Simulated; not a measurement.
# The perfect (9,0) SiC nanotube

What gap, if any, does the (9,0) SiC nanotube have, and how does it change under strain?

Calculated with an electronic-structure code; DFT PBE, plane waves, PAW; relaxation of a wire's period, in the first sound run; inputs show where later runs differ.

### 1. The starting structure

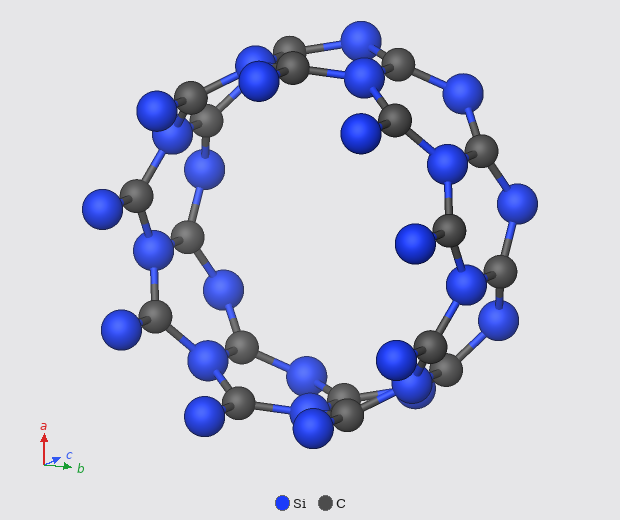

The starting structure, seen at a slant to the c axis (silicon blue, carbon dark grey). Some periodic images of atoms are drawn too.

The cell holds 36 atoms: 18 Si and 18 C. Cell: a = 15.682 Å, b = 15.547 Å, c = 5.370 Å, α = 90.0°, β = 90.0°, γ = 90.0°. Vacuum lies along a and b. The structure's axis is c.

### 2. The relaxed wire

Band widths follow the bond lengths, so the wire is relaxed first. The atoms and the third cell vector are free; the box across stays fixed as vacuum. A Fermi-Dirac smearing is set since the result may be a metal. The pressure printed is a third of the stress's trace over the whole box, vacuum included; only the stress along the axis is relaxed.

File input.yaml:

```yaml
crystal:
  lattice:
    - [15.682, 0.0, 0.0]
    - [0.0, 15.547, 0.0]
    - [0.0, 0.0, 5.37]
  atoms:
    - { symbol: Si, position: [0.783185085, 0.499999111, 0.0] }
    - { symbol: C, position: [0.233887407, 0.597696146, 0.333333333] }
    - { symbol: C, position: [0.233887407, 0.402302076, 0.333333333] }
    - { symbol: C, position: [0.358403082, 0.747376689, 0.333333333] }
    - { symbol: C, position: [0.358403082, 0.252621533, 0.333333333] }
    - { symbol: C, position: [0.549172163, 0.781306513, 0.333333333] }
    - { symbol: C, position: [0.549172163, 0.218691709, 0.333333333] }
    - { symbol: C, position: [0.716931678, 0.683609478, 0.333333333] }
    - { symbol: C, position: [0.716931678, 0.316388744, 0.333333333] }
    - { symbol: C, position: [0.783185085, 0.499999111, 0.333333333] }
    - { symbol: Si, position: [0.21680908, 0.499999111, 0.5] }
    - { symbol: Si, position: [0.283062487, 0.683609478, 0.5] }
    - { symbol: Si, position: [0.283062487, 0.316388744, 0.5] }
    - { symbol: Si, position: [0.450822002, 0.781306513, 0.5] }
    - { symbol: Si, position: [0.450822002, 0.218691709, 0.5] }
    - { symbol: Si, position: [0.641591084, 0.747376689, 0.5] }
    - { symbol: Si, position: [0.641591084, 0.252621533, 0.5] }
    - { symbol: Si, position: [0.766106759, 0.597696146, 0.5] }
    - { symbol: Si, position: [0.766106759, 0.402302076, 0.5] }
    - { symbol: C, position: [0.21680908, 0.499999111, 0.833333333] }
    - { symbol: C, position: [0.283062487, 0.683609478, 0.833333333] }
    - { symbol: C, position: [0.283062487, 0.316388744, 0.833333333] }
    - { symbol: C, position: [0.450822002, 0.781306513, 0.833333333] }
    - { symbol: C, position: [0.450822002, 0.218691709, 0.833333333] }
    - { symbol: C, position: [0.641591084, 0.747376689, 0.833333333] }
    - { symbol: C, position: [0.641591084, 0.252621533, 0.833333333] }
    - { symbol: C, position: [0.766106759, 0.597696146, 0.833333333] }
    - { symbol: C, position: [0.766106759, 0.402302076, 0.833333333] }
    - { symbol: Si, position: [0.233887407, 0.597696146, 0.0] }
    - { symbol: Si, position: [0.233887407, 0.402302076, 0.0] }
    - { symbol: Si, position: [0.358403082, 0.747376689, 0.0] }
    - { symbol: Si, position: [0.358403082, 0.252621533, 0.0] }
    - { symbol: Si, position: [0.549172163, 0.781306513, 0.0] }
    - { symbol: Si, position: [0.549172163, 0.218691709, 0.0] }
    - { symbol: Si, position: [0.716931678, 0.683609478, 0.0] }
    - { symbol: Si, position: [0.716931678, 0.316388744, 0.0] }
kpoints:
  mp_grid: { grid: [1, 1, 15] }
scf:
  occupations: { method: fermi_dirac, width: 0.05 }
hamiltonian:
  xc: pbe
relax:
  cell: { fix: [a, b, alpha, beta, gamma] }
  max_steps: 45
  f_tol: 0.03
```

On the command line:

```sh
dft run input.yaml --threads 4 --pin off --max-ram 16384MiB --backend cpu --events-out ev --progress --plain --runs-dir out
```

Numbers of over 12 decimals in the logs are rounded to 6 here.

Log:

```text
Engine: dft, aarch64-unknown-linux-gnu
Pseudopotentials: kind: paw
Pseudopotential: Si, paw, valence charge 4, recommended cutoff 420 eV (normal), Si.paw
Pseudopotential: C, paw, valence charge 4, recommended cutoff 420 eV (normal), C.paw
Functional definition: PBE
  parameter kappa = 0.804
  parameter beta = 0.066725
  exchange = pbe_x(kappa = kappa, mu = beta*pi^2/3)
  correlation = pbe_c(beta = beta)
Crystal: 36 atoms, lattice volume = 1309.249 Å³
Basis set: ecut = 420 eV, 25539 PW (Γ), exchange–correlation on 216×216×72 points (8 copies of the dense FFT grid, shifted against one another)
Bands: 108, of which v1, the nominal top of the filled ones, is band 72 counted from 1 (71 counted from 0)
Symmetry: 4 space group operations
Space group: Pmc21 (ITA 26), of the structure as read, at distance tolerance 1.1e-4 Å
k-points: 8 of 15 (time reversal used)
Non-local potential: Si, projectors of the file, l = 0: 2, l = 1: 2, l = 2: 2
Non-local potential: C, projectors of the file, l = 0: 2, l = 1: 2, l = 2: 1
PAW form: soft (Blöchl's): semilocal exchange-correlation on the pseudo side does not see the compensation charge
PAW one-centre angular grid: Si, 110 points (default); XC on 64 Gauss nodes
PAW one-centre angular grid: C, 110 points (default); XC on 64 Gauss nodes
Initial density: superposition of atomic densities (neutral atoms: chi_scale 0, normalization atom), corrected by the library's trained network
Initial wavefunctions: pseudopotential atomic-orbital guess
Functional: x = pbe(κ = 0.804, μ = 0.219515), c = pbe(β = 0.066725)
SCF iter   1: F=—  HF=-15947.507442 eV  |F-HF|=—  |Δ(HF+E_count)|=         —  Δρ=1.82e-3  dr2=3.42e-2  ethr=1.77e-3  ⟨swp⟩=12.0  Hψ=5812  notcnv=0  defer=70
preconditioner: auto → Resta (q_TF=auto, 1.888 Å⁻¹)  ε∞=2.6  [insulator: Δε(μ)=1.428 eV  Ē_g=9.888 eV  σ=0.050 eV  W_gap=1.00  n_scr=158 (ndim 8)  ℏωp=12.3 eV  f_vac=0.512  D(μ)=0.00/eV (n_scr^D=0)  ε∞_Penn≈2.6  vacuum switching on, ρ_ref=7.1e-3 e/Å³]
SCF iter   2: F=—  HF=-15947.533988 eV  |F-HF|=—  |Δ(HF+E_count)|=   2.65e-2  Δρ=9.65e-4  dr2=7.96e-3  ethr=2.37e-5  ⟨swp⟩=2.1  Hψ=1563  notcnv=0  defer=175
SCF iter   3: F=—  HF=-15947.547460 eV  |F-HF|=—  |Δ(HF+E_count)|=   1.35e-2  Δρ=2.47e-4  dr2=1.43e-3  ethr=5.53e-6  ⟨swp⟩=2.1  Hψ=1213  notcnv=0  defer=175
SCF iter   4: F=—  HF=-15947.547775 eV  |F-HF|=—  |Δ(HF+E_count)|=   3.15e-4  Δρ=5.79e-5  dr2=6.75e-5  ethr=9.95e-7  ⟨swp⟩=2.0  Hψ=1019  notcnv=0  defer=175
SCF iter   5: F=—  HF=-15947.548978 eV  |F-HF|=—  |Δ(HF+E_count)|=   1.20e-3  Δρ=3.51e-5  dr2=2.03e-5  ethr=4.69e-8  ⟨swp⟩=2.0  Hψ=1217  notcnv=0  defer=175
SCF iter   6: F=—  HF=-15947.548976 eV  |F-HF|=—  |Δ(HF+E_count)|=   1.70e-6  Δρ=6.54e-6  dr2=6.95e-7  ethr=1.41e-8  ⟨swp⟩=2.0  Hψ=1203  notcnv=0  defer=175
SCF iter   7: F=—  HF=-15947.548977 eV  |F-HF|=—  |Δ(HF+E_count)|=   5.62e-7  Δρ=4.43e-6  dr2=4.59e-7  ethr=6.94e-11  ⟨swp⟩=5.0  Hψ=3168  notcnv=0
SCF iter   8: F=-15947.548977 eV  HF=-15947.548977 eV  |F-HF|=3.09e-9  |Δ(HF+E_count)|=   7.77e-8  Δρ=9.64e-7  dr2=1.67e-8  ethr=6.94e-11  ⟨swp⟩=3.0  Hψ=3180  notcnv=0
SCF 1 converged in 8 iterations: F = -15947.548977 eV  dr2 = 1.67e-8
  greatest PAW one-centre occupation: 0.653 electrons in one spin orbital (limit 2), on the C atom at site 19 (counted from 0), in its partial waves of l = 0
relax step   1: F+E_penalty+E_count = -15947.54897671 eV  Δ(F+E_penalty+E_count) = +0.000e0 eV  max|allowed force component| = 5.755e-1 eV/Å  Δτ_max = 0.0000 Å  P = +0.441 GPa  Ω = 1309.249 Å³  fix = [a, b, alpha, beta, gamma]  reactions: a +0.746, b +0.746 GPa  (8 SCF iters, dr2 threshold 1.00e-7 eV, accepted)
Crystal: 36 atoms, lattice volume = 1306.142 Å³
Basis set: ecut = 420 eV, 25491 PW (Γ), exchange–correlation on 216×216×72 points (8 copies of the dense FFT grid, shifted against one another)
Initial density: handed on by an earlier stage of this run
Initial wavefunctions: those handed on with the density
iter 1 solved again at ethr=1.19e-3 eV; its pass at ethr=3.10e-3 eV (dr2=1.72e0 eV) is discarded
SCF iter   1: F=—  HF=-15948.436789 eV  |F-HF|=—  |Δ(HF+E_count)|=         —  Δρ=7.51e-3  dr2=1.70e0  ethr=1.19e-3  ⟨swp⟩=3.4  Hψ=4628  notcnv=0
preconditioner: auto → Resta (q_TF=auto, 1.889 Å⁻¹)  ε∞=2.6  [insulator: Δε(μ)=1.547 eV  Ē_g=9.901 eV  σ=0.050 eV  W_gap=1.00  n_scr=158 (ndim 8)  ℏωp=12.3 eV  f_vac=0.510  D(μ)=0.00/eV (n_scr^D=0)  ε∞_Penn≈2.6  vacuum switching on, ρ_ref=7.1e-3 e/Å³]
SCF iter   2: F=—  HF=-15948.006601 eV  |F-HF|=—  |Δ(HF+E_count)|=   4.30e-1  Δρ=2.47e-3  dr2=3.58e-2  ethr=1.18e-3  ⟨swp⟩=4.1  Hψ=1842  notcnv=0  defer=29
SCF iter   3: F=—  HF=-15947.998283 eV  |F-HF|=—  |Δ(HF+E_count)|=   8.32e-3  Δρ=9.88e-4  dr2=5.11e-3  ethr=2.49e-5  ⟨swp⟩=2.0  Hψ=1498  notcnv=0  defer=50
SCF iter   4: F=—  HF=-15947.998034 eV  |F-HF|=—  |Δ(HF+E_count)|=   2.48e-4  Δρ=2.34e-4  dr2=5.81e-4  ethr=3.55e-6  ⟨swp⟩=2.1  Hψ=1342  notcnv=0  defer=50
SCF iter   5: F=—  HF=-15947.999286 eV  |F-HF|=—  |Δ(HF+E_count)|=   1.25e-3  Δρ=6.40e-5  dr2=2.37e-5  ethr=4.04e-7  ⟨swp⟩=2.0  Hψ=1358  notcnv=0  defer=50
SCF iter   6: F=-15947.999294 eV  HF=-15947.999296 eV  |F-HF|=2.39e-6  |Δ(HF+E_count)|=   1.07e-5  Δρ=1.08e-5  dr2=3.11e-6  ethr=2.50e-9  ⟨swp⟩=5.0  Hψ=3046  notcnv=0
SCF 2 converged in 6 iterations: F = -15947.999294 eV  dr2 = 3.11e-6
  greatest PAW one-centre occupation: 0.652 electrons in one spin orbital (limit 2), on the C atom at site 23 (counted from 0), in its partial waves of l = 0
relax step   2: F+E_penalty+E_count = -15947.99929380 eV  Δ(F+E_penalty+E_count) = -4.503e-1 eV  max|allowed force component| = 8.773e-2 eV/Å  Δτ_max = 0.0773 Å  P = -0.053 GPa  Ω = 1306.142 Å³  energy of the carried Pulay correction = +1.491e-3 eV  fix = [a, b, alpha, beta, gamma]  reactions: a +0.098, b +0.099 GPa  (6 SCF iters, dr2 threshold 3.60e-6 eV, accepted)
Crystal: 36 atoms, lattice volume = 1304.143 Å³
Basis set: ecut = 420 eV, 25459 PW (Γ), exchange–correlation on 216×216×72 points (8 copies of the dense FFT grid, shifted against one another)
iter 1 solved again at ethr=4.64e-6 eV; its pass at ethr=3.10e-3 eV (dr2=6.68e-3 eV) is discarded
SCF iter   1: F=—  HF=-15948.013132 eV  |F-HF|=—  |Δ(HF+E_count)|=         —  Δρ=6.06e-4  dr2=5.58e-3  ethr=4.64e-6  ⟨swp⟩=4.0  Hψ=4267  notcnv=0
preconditioner: auto → Resta (q_TF=auto, 1.890 Å⁻¹)  ε∞=2.5  [insulator: Δε(μ)=1.533 eV  Ē_g=9.931 eV  σ=0.050 eV  W_gap=1.00  n_scr=158 (ndim 8)  ℏωp=12.3 eV  f_vac=0.509  D(μ)=0.00/eV (n_scr^D=0)  ε∞_Penn≈2.5  vacuum switching on, ρ_ref=7.2e-3 e/Å³]
[...]
preconditioner: auto → Resta (q_TF=auto, 1.890 Å⁻¹)  ε∞=2.5  [insulator: Δε(μ)=1.531 eV  Ē_g=9.925 eV  σ=0.050 eV  W_gap=1.00  n_scr=158 (ndim 8)  ℏωp=12.3 eV  f_vac=0.509  D(μ)=0.00/eV (n_scr^D=0)  ε∞_Penn≈2.5  vacuum switching on, ρ_ref=7.1e-3 e/Å³]
SCF iter   2: F=—  HF=-15948.011066 eV  |F-HF|=—  |Δ(HF+E_count)|=   1.29e-3  Δρ=5.98e-6  dr2=1.21e-7  ethr=3.75e-10  ⟨swp⟩=3.2  Hψ=2054  notcnv=0
SCF iter   3: F=—  HF=-15948.011066 eV  |F-HF|=—  |Δ(HF+E_count)|=   1.63e-7  Δρ=3.06e-6  dr2=2.83e-8  ethr=8.41e-11  ⟨swp⟩=2.6  Hψ=1260  notcnv=0
SCF iter   4: F=—  HF=-15948.011066 eV  |F-HF|=—  |Δ(HF+E_count)|=   6.55e-8  Δρ=4.20e-7  dr2=4.99e-9  ethr=1.96e-11  ⟨swp⟩=2.2  Hψ=1276  notcnv=0
SCF iter   5: F=—  HF=-15948.011066 eV  |F-HF|=—  |Δ(HF+E_count)|=  6.55e-10  Δρ=1.69e-7  dr2=3.73e-10  ethr=3.46e-12  ⟨swp⟩=2.1  Hψ=1081  notcnv=0
SCF iter   6: F=-15948.011066 eV  HF=-15948.011066 eV  |F-HF|=1.46e-11  |Δ(HF+E_count)|=  8.73e-11  Δρ=9.59e-8  dr2=9.81e-11  ethr=1.00e-12  ⟨swp⟩=4.0  Hψ=2610  notcnv=0
SCF 4 converged in 6 iterations: F = -15948.011066 eV  dr2 = 9.81e-11
relax step   4: F+E_penalty+E_count = -15948.01106623 eV  Δ(F+E_penalty+E_count) = +2.419e-3 eV  max|allowed force component| = 1.790e-2 eV/Å  Δτ_max = 0.0000 Å  P = -0.004 GPa  Ω = 1304.143 Å³  fix = [a, b, alpha, beta, gamma]  reactions: a +0.010, b +0.010 GPa  stress off target by 3.31e-2 GPa on what of the cell is left free  SCF on the basis re-selected at this cell (its energy is not comparable with the rows above)  (6 SCF iters)
basis re-selected at this cell: Δ(F+E_penalty+E_count) = +2.419e-3 eV, ΔP = -0.003 GPa vs the last step (what re-selecting the basis moved, of the pressure what is left beyond the Pulay correction that the steps carried, after the strain that the cell walked since its last selection, with what the two solves' SCF thresholds leave and, on support functions, any second-order correction that the steps lacked; it is no m [...]
SCF converged after 6 iterations
Free energy (F): -15948.011066 eV
Harris-Foulkes:  -15948.011066 eV  (|F-HF|=1.46e-11)
Internal energy: -15948.011066 eV  (E = F + TS)
E sigma→0 (E₀):  -15948.011066 eV
Entropy (-TS):   -0.000000 eV (-0.000 meV/atom)
Fermi energy:    -0.060901 eV
--- Per-component energies (eV) ---
  E_band       = -940.479750
  E_kinetic    = 2365.679911
  E_local      = -17263.624145  (includes V_loc(G=0)·N_el)
  E_nonlocal   = 947.119647
  E_hartree    = 7544.552138
  E_xc         = -1861.389158
  E_vxc        = -1915.277952  (∫ρ·V_xc dr)
  E_paw        = -11015.858481  (= ΣΔE_a)
  E_vpaw       = -163.481767  (= ΣTr[D̂ρ^β])
  E_aug_tail   = 0.000258  (compensation charges beyond the density's cutoff)
  E_ewald      = 3335.508766
  E_smearing   = -0.000000  (= −TS)
  E_closure    = -0.000000  (closes the sum)
  Σ components = -15948.011066   (vs F -15948.011066, Δ=0.00e0)
--- Forces (eV/Å), atoms counted from 1 ---
  atom   1  Si    -0.00015299     0.00000000     0.01736717
  atom   2  C     -0.00359227     0.00106843    -0.01762750
  atom   3  C     -0.00359227    -0.00106843    -0.01762750
  atom   4  C     -0.00224199     0.00314744    -0.01781350
  atom   5  C     -0.00224199    -0.00314744    -0.01781350
  atom   6  C      0.00073780     0.00339056    -0.01754963
  atom   7  C      0.00073780    -0.00339056    -0.01754963
  atom   8  C      0.00325769     0.00228512    -0.01787296
  atom   9  C      0.00325769    -0.00228512    -0.01787296
  atom  10  C      0.00368555    -0.00000000    -0.01765927
  atom  11  Si     0.00015299    -0.00000000     0.01736717
  atom  12  Si     0.00117326    -0.00094543     0.01788530
  atom  13  Si     0.00117326     0.00094543     0.01788530
  atom  14  Si     0.00003704    -0.00015269     0.01760402
  atom  15  Si     0.00003704     0.00015269     0.01760402
  atom  16  Si    -0.00064409    -0.00093548     0.01789906
  atom  17  Si    -0.00064409     0.00093548     0.01789906
  atom  18  Si    -0.00053435    -0.00011991     0.01763083
  atom  19  Si    -0.00053435     0.00011991     0.01763083
  atom  20  C     -0.00368555     0.00000000    -0.01765927
  atom  21  C     -0.00325769     0.00228512    -0.01787296
  atom  22  C     -0.00325769    -0.00228512    -0.01787296
  atom  23  C     -0.00073780     0.00339056    -0.01754963
  atom  24  C     -0.00073780    -0.00339056    -0.01754963
  atom  25  C      0.00224199     0.00314744    -0.01781350
  atom  26  C      0.00224199    -0.00314744    -0.01781350
  atom  27  C      0.00359227     0.00106843    -0.01762750
  atom  28  C      0.00359227    -0.00106843    -0.01762750
  atom  29  Si     0.00053435    -0.00011991     0.01763083
  atom  30  Si     0.00053435     0.00011991     0.01763083
  atom  31  Si     0.00064409    -0.00093548     0.01789906
  atom  32  Si     0.00064409     0.00093548     0.01789906
  atom  33  Si    -0.00003704    -0.00015269     0.01760402
  atom  34  Si    -0.00003704     0.00015269     0.01760402
  atom  35  Si    -0.00117326    -0.00094543     0.01788530
  atom  36  Si    -0.00117326     0.00094543     0.01788530
  max |Σ_I F_I| component: 3.83e-5 eV/Å
--- Stress (GPa, compression-positive) ---
        0.010335       0.000000       0.000000
        0.000000       0.010496      -0.000000
        0.000000      -0.000000      -0.033108
  P = ⅓ Tr σ = -0.0041 GPa (-0.041 kbar)
--- Relaxed structure (3 steps of the walk, 3 accepted, 1 SCFs on fresh bases) ---
  F+E_penalty+E_count = -15948.01106623 eV   max|allowed force component| = 1.790e-2 eV/Å   (the final SCF, on the basis selected at the relaxed cell)
  cell:  # Å, volume = 1304.1427 Å³
    - [15.682, 0, 0]
    - [0, 15.547, 0]
    - [0, 0, 5.349055]
  atoms:
    - { symbol: Si, position: [0.782181, 0.500000, -0.000247258] }
    - { symbol: C, position: [0.229306, 0.599370, 0.333582] }
    - { symbol: C, position: [0.229306, 0.400630, 0.333582] }
    - { symbol: C, position: [0.355985, 0.751587, 0.333580] }
    - { symbol: C, position: [0.355985, 0.248413, 0.333580] }
    - { symbol: C, position: [0.550016, 0.786094, 0.333577] }
    - { symbol: C, position: [0.550016, 0.213906, 0.333577] }
    - { symbol: C, position: [0.720649, 0.686736, 0.333580] }
    - { symbol: C, position: [0.720649, 0.313264, 0.333580] }
    - { symbol: C, position: [0.788077, 0.500000, 0.333582] }
    - { symbol: Si, position: [0.217819, 0.500000, 0.499753] }
    - { symbol: Si, position: [0.283857, 0.682919, 0.499751] }
    - { symbol: Si, position: [0.283857, 0.317081, 0.499751] }
    - { symbol: Si, position: [0.451008, 0.780238, 0.499755] }
    - { symbol: Si, position: [0.451008, 0.219762, 0.499755] }
    - { symbol: Si, position: [0.641071, 0.746442, 0.499752] }
    - { symbol: Si, position: [0.641071, 0.253558, 0.499752] }
    - { symbol: Si, position: [0.765153, 0.597333, 0.499756] }
    - { symbol: Si, position: [0.765153, 0.402667, 0.499756] }
    - { symbol: C, position: [0.211923, 0.500000, 0.833582] }
    - { symbol: C, position: [0.279351, 0.686736, 0.833580] }
    - { symbol: C, position: [0.279351, 0.313264, 0.833580] }
    - { symbol: C, position: [0.449984, 0.786094, 0.833577] }
    - { symbol: C, position: [0.449984, 0.213906, 0.833577] }
    - { symbol: C, position: [0.644015, 0.751587, 0.833580] }
    - { symbol: C, position: [0.644015, 0.248413, 0.833580] }
    - { symbol: C, position: [0.770694, 0.599370, 0.833582] }
    - { symbol: C, position: [0.770694, 0.400630, 0.833582] }
    - { symbol: Si, position: [0.234847, 0.597333, -0.000243831] }
    - { symbol: Si, position: [0.234847, 0.402667, -0.000243831] }
    - { symbol: Si, position: [0.358929, 0.746442, -0.000247945] }
    - { symbol: Si, position: [0.358929, 0.253558, -0.000247945] }
    - { symbol: Si, position: [0.548992, 0.780238, -0.0002454] }
    - { symbol: Si, position: [0.548992, 0.219762, -0.0002454] }
    - { symbol: Si, position: [0.716143, 0.682919, -0.000248941] }
    - { symbol: Si, position: [0.716143, 0.317081, -0.000248941] }
```

Run time: 2.5 min. Hardware: 4 threads of Arm Neoverse V1, shared host; peak memory 3 GiB.

[end of part 1 of 4]

[Logs are printed without paths, hosts, clocks, repeated set-up lines and the standing remarks that a program may print on its own settings, such as how far it seeks lower states.]

[Hosts, paths, dates, database ids (printed as entryN), source tags and the programs' standing remarks are cut or masked in the printed files.]
